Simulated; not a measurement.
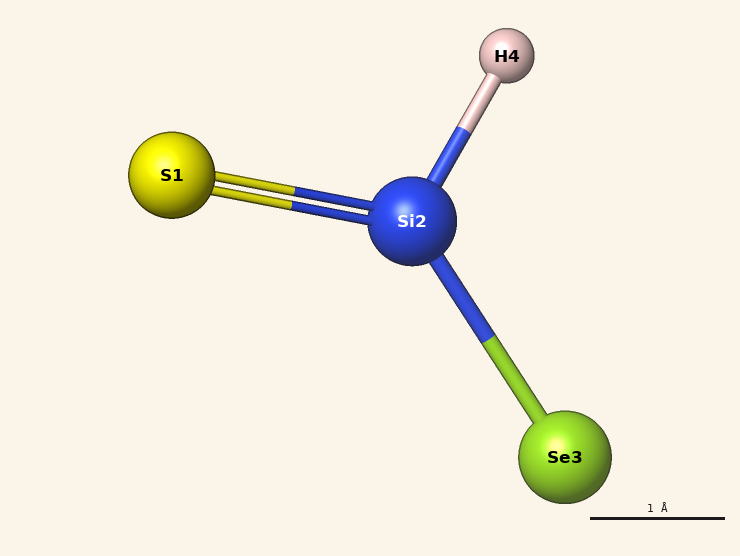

The view is orthographic, and the bar gives the scale. The species has charge −1 and is a spin singlet. Computed geometry: PBE0-D4/def2-TZVPD optimisation. No frequency run is at hand to confirm it as a minimum.

Reconstruct the coordinates (Å) as seen: x to the right, y up, z towards the viewer, origin at the mean of the atomic positions.

```xyz
4
HSSeSi
S   -1.82   0.39   0.77
Si  -0.01   0.05   0.00
Se   1.13  -1.73  -0.32
H    0.70   1.29  -0.45
```

Cost: the PBE0-D4/def2-TZVPD relaxation behind this (4 atoms in its input) took 17 s on 2 threads of Arm Neoverse V2. The host was shared, so the time is rough. The program was a development build.
